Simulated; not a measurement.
A series of calculations on SiH$_{5}$SBr

Part 1: Relaxation

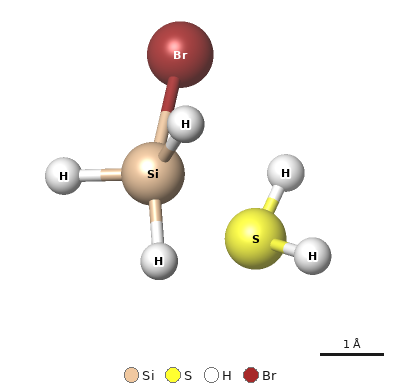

This is the input geometry for a relaxation of SiH5SBr (started from a transition state, displaced along its imaginary mode). The picture is a ball-and-stick view, seen from a free direction.

Theory: RKS PBE0-D4/def2-TZVP.

Input file:
```yaml
crystal:
  periodic: [false, false, false]
  atoms:
    - {symbol: Si, position_ang: [-0.575541, -0.593827, -0.367630]}
    - {symbol: S, position_ang: [1.490828, 0.427962, 0.495840]}
    - {symbol: H, position_ang: [-0.490557, -1.291364, -1.676145]}
    - {symbol: H, position_ang: [-0.086994, -1.737342, 0.550750]}
    - {symbol: H, position_ang: [-1.833834, -0.283399, 0.337086]}
    - {symbol: H, position_ang: [1.162004, 1.590806, 0.278781]}
    - {symbol: Br, position_ang: [-0.740517, 1.567197, -1.463412]}
    - {symbol: H, position_ang: [1.074710, 0.319968, 1.844830]}
basis:
  gaussian: {orbitals: def2-TZVP}
hamiltonian: {xc: pbe0, dispersion: d4}
relax: {f_tol: 0.005, max_steps: 200}
```

Command:
```bash
dft run in.yaml --threads 4 --pin off --events-out ev --progress --plain --max-ram 9574MiB
```

**What does the optimiser find from here?**

The atom that moves furthest after the best rigid fit is H4 (1.42 Å). Largest moves by element: H 1.42 Å, S 1.26 Å, Si 0.54 Å, Br 0.40 Å. Some distances before and after: Si1–S2 2.462 → 3.821 Å, S2–Br7 3.180 → 3.998 Å, Si1–Br7 2.429 → 2.228 Å, S2–H6 1.228 → 1.342 Å. Among the angles between lasting bonds that change: H4–Si1–Br7 161.4° → 108.6°, H5–Si1–Br7 88.3° → 108.6°, H3–Si1–Br7 91.4° → 107.0°. The energy falls by 151.1 kJ/mol in 56 accepted moves (63 points after the start). Largest force component: 4.4 eV/Å at the start, 0.0021 eV/Å at the end. The line search rejected the trial steps at points 10, 21, 22, 31, 36, 37, 51 of the run, counted from 0. The forces were under the threshold at step 26 (counted from 0), but the run went on from there. The run took 2.2 min on 4 threads of Arm Neoverse V1, with other jobs on the host.

The structure at the end:

```xyz
8

Si   -0.8693   -0.8233   -0.7543
S     1.6391    0.6498    1.7234
H    -1.8320   -1.5030   -1.6526
H     0.4290   -1.5303   -0.7566
H    -1.4259   -0.7126    0.6108
H     1.9674    1.1428    0.5195
Br   -0.5619    1.2291   -1.5639
H     0.6537    1.5475    1.8737
```

After the run, drawn alike:

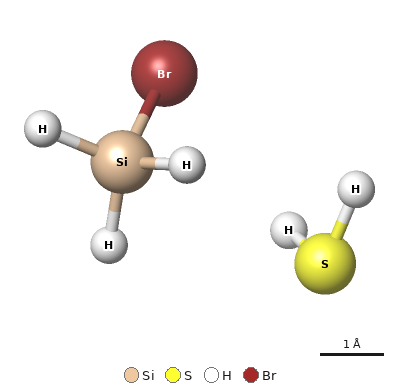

Part 2: Relaxation

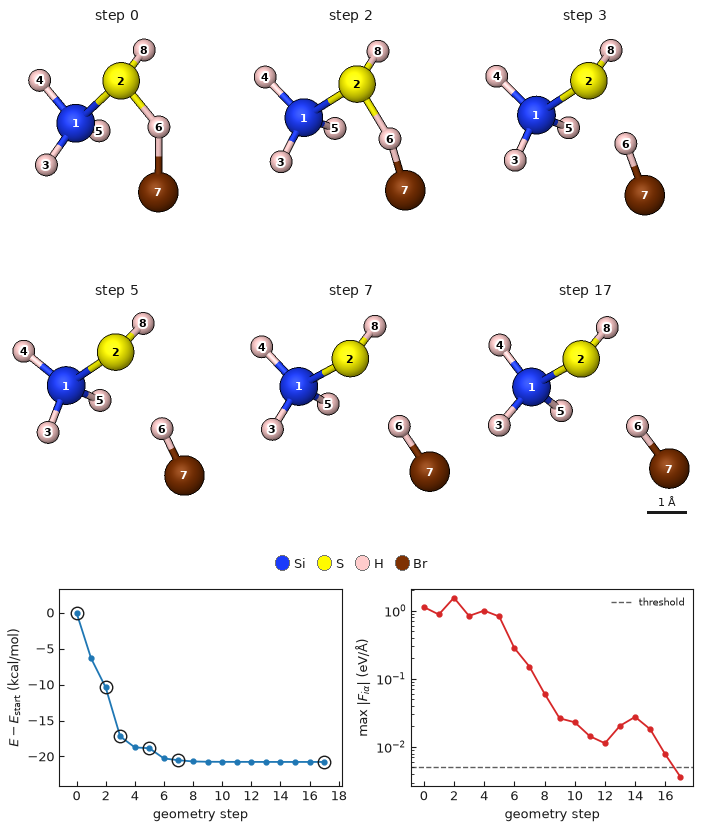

Frames of a relaxation of SiH₅SBr (started from a transition state, displaced along its imaginary mode), marked on the history of the run. A ball-and-stick model, seen at a tilt.

All numbers below come from an electronic-structure code, RKS PBE0-D4/def2-TZVP.

The input:
```yaml
crystal:
  periodic: [false, false, false]
  atoms:
    - {symbol: Si, position_ang: [-0.448748, -0.749489, -0.171762]}
    - {symbol: S, position_ang: [1.433290, 0.216656, 0.529073]}
    - {symbol: H, position_ang: [-0.342939, -1.104537, -1.612533]}
    - {symbol: H, position_ang: [-0.153298, -1.992767, 0.578609]}
    - {symbol: H, position_ang: [-1.728877, -0.240015, 0.390034]}
    - {symbol: H, position_ang: [0.714507, 1.483986, -0.106363]}
    - {symbol: Br, position_ang: [-0.518498, 1.906758, -1.353322]}
    - {symbol: H, position_ang: [1.044664, 0.479408, 1.746364]}
basis:
  gaussian: {orbitals: def2-TZVP}
hamiltonian: {xc: pbe0, dispersion: d4}
relax: {f_tol: 0.005, max_steps: 200}
```

Run as
```bash
dft run in.yaml --threads 4 --pin off --events-out ev --progress --plain --max-ram 9574MiB
```

**What happens along the run?**

Br7 moves most after the best rigid fit: 1.14 Å. By element the largest moves are Br 1.14 Å, H 0.70 Å, Si 0.44 Å, S 0.23 Å. Among the contacts that change: Si1–Br7 2.908 → 4.285 Å, S2–H6 1.590 → 2.334 Å, S2–Br7 3.195 → 3.771 Å, H6–Br7 1.804 → 1.444 Å. Bonds break, among them: S2–H6 (1.59 → 2.33 Å). Among the angles between lasting bonds that change: S2–Si1–H4 92.1° → 110.3°, H3–Si1–H5 120.6° → 110.9°, S2–Si1–H5 117.3° → 110.6°. The energy falls by 20.8 kcal/mol in 17 geometry steps. Largest force component: 1.1 eV/Å at the start, 0.0036 eV/Å at the end. Cost: 40 s on 4 threads of Arm Neoverse V1 (shared host). From step 0 to 2: Br7 moves most (0.36 Å), energy −10.4 kcal/mol. From step 2 to 3: Br7 moves most (0.19 Å), energy −6.82 kcal/mol. From step 3 to 5: H6 moves most (0.29 Å), energy −1.64 kcal/mol. From step 5 to 7: Br7 moves most (0.30 Å), energy −1.66 kcal/mol. From step 7 to 17: H3 moves most (0.23 Å), energy −0.24 kcal/mol.

```json
{"step": "0", "E − E(0), kcal/mol": "0.00", "largest force component, eV/Å": "1.1377"}
{"step": "1", "E − E(0), kcal/mol": "-6.34", "largest force component, eV/Å": "0.8840"}
{"step": "2", "E − E(0), kcal/mol": "-10.39", "largest force component, eV/Å": "1.5589"}
{"step": "3", "E − E(0), kcal/mol": "-17.21", "largest force component, eV/Å": "0.8414"}
{"step": "4", "E − E(0), kcal/mol": "-18.73", "largest force component, eV/Å": "1.0064"}
{"step": "5", "E − E(0), kcal/mol": "-18.85", "largest force component, eV/Å": "0.8257"}
{"step": "6", "E − E(0), kcal/mol": "-20.27", "largest force component, eV/Å": "0.2841"}
{"step": "7", "E − E(0), kcal/mol": "-20.52", "largest force component, eV/Å": "0.1517"}
{"step": "8", "E − E(0), kcal/mol": "-20.69", "largest force component, eV/Å": "0.0607"}
{"step": "9", "E − E(0), kcal/mol": "-20.73", "largest force component, eV/Å": "0.0263"}
{"step": "10", "E − E(0), kcal/mol": "-20.74", "largest force component, eV/Å": "0.0231"}
{"step": "11", "E − E(0), kcal/mol": "-20.75", "largest force component, eV/Å": "0.0144"}
{"step": "12", "E − E(0), kcal/mol": "-20.75", "largest force component, eV/Å": "0.0113"}
{"step": "13", "E − E(0), kcal/mol": "-20.75", "largest force component, eV/Å": "0.0205"}
{"step": "14", "E − E(0), kcal/mol": "-20.76", "largest force component, eV/Å": "0.0276"}
{"step": "15", "E − E(0), kcal/mol": "-20.76", "largest force component, eV/Å": "0.0182"}
{"step": "16", "E − E(0), kcal/mol": "-20.76", "largest force component, eV/Å": "0.0078"}
{"step": "17", "E − E(0), kcal/mol": "-20.76", "largest force component, eV/Å": "0.0036"}
```

Part 3: Reaction

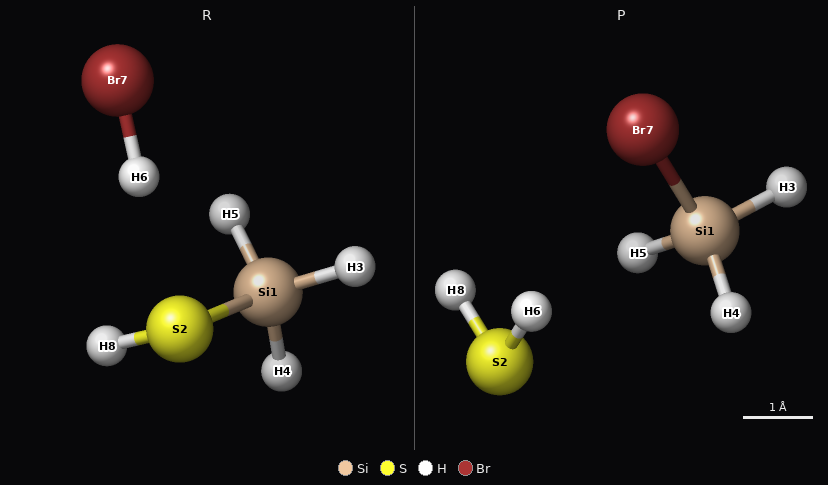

Reactant (R) and product (P) of one elementary step of SiH5SBr. Style: ball-and-stick. Shown at a tilt.

Stationary points at PBE0-D4/def2-TZVP, single-point energies with CCSD(T)/CBS, RPA@PBE, B3LYP-D4 (def2-TZVPP where no basis is named). The energies are electronic, without zero-point or thermal terms, and both ends are the minima reached downhill from the saddle, with any fragments still in contact. CCSD(T)/CBS stands for a frozen-core estimate: MP2 correlation extrapolated from def2-TZVPP and def2-QZVPP, CCSD(T) minus MP2 from the smaller set.

R:
```xyz
8

Si   -0.3426   -1.1390   -0.0183
S     1.4142    0.0360    0.3884
H    -0.1712   -1.5830   -1.4202
H    -0.4043   -2.3059    0.8949
H    -1.5656   -0.3152    0.1299
H     0.4032    1.9263   -0.5338
Br   -0.3780    3.0124   -1.0782
H     1.0443    0.3683    1.6375
```

P:
```xyz
8

Si   -0.8809   -0.8179   -0.7468
S     1.6503    0.6417    1.7157
H    -1.8536   -1.4919   -1.6384
H     0.4086   -1.5409   -0.7462
H    -1.4335   -0.6903    0.6185
H     1.9824    1.1219    0.5077
Br   -0.5495    1.2246   -1.5717
H     0.6763    1.5527    1.8613
```

Predict the saddle point between them and the barrier.

Counted by bonded pieces, R holds HBr + SiH₄S and P holds H₂S + SiH₃Br. From R over the saddle to P, bonds form: Si1–Br7 (4.28 → 2.67 → 2.23 Å), S2–H6 (2.33 → 1.39 → 1.34 Å). Bonds break: Si1–S2 (2.15 → 2.34 → 3.82 Å), H6–Br7 (1.44 → 2.18 → 3.28 Å). The saddle has one imaginary mode, 300i cm⁻¹. With CCSD(T)/CBS the barrier is 113.7 kJ/mol from R and 147.4 kJ/mol from P, and P lies 33.7 kJ/mol below R.

| level | barrier from R (kJ/mol) | barrier from P (kJ/mol) | P less R (kJ/mol) |
| --- | --- | --- | --- |
| CCSD(T)/CBS | 113.7 | 147.4 | −33.7 |
| RPA@PBE | 123.7 | 157.1 | −33.4 |
| B3LYP-D4 | 110.4 | 138.9 | −28.5 |

Against CCSD(T)/CBS, B3LYP-D4 comes closest on the barrier from R (−3.3 kJ/mol) and RPA@PBE misses most (+10.0 kJ/mol).

Saddle geometry:

```xyz
8

Si   -0.5121   -0.6717   -0.2697
S     1.4621    0.3223    0.5125
H    -0.4167   -1.1980   -1.6443
H    -0.1201   -1.8651    0.5647
H    -1.7814   -0.2617    0.3636
H     0.9383    1.5374    0.0862
Br   -0.6295    1.7370   -1.4084
H     1.0597    0.3997    1.7956
```

The saddle point in the same view, with dashed sticks for the bonds that form or break:

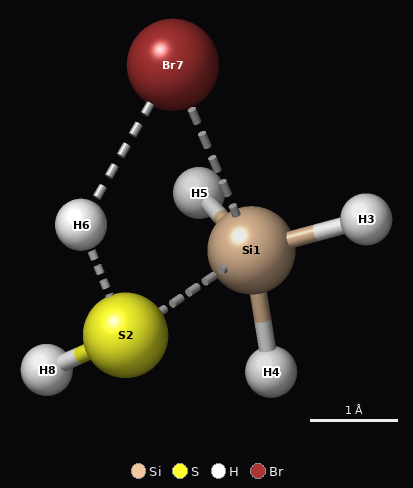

Limits of the set-up: the start holds two separate molecules, 2.3 Å apart at their closest, whose relative position is a soft coordinate.
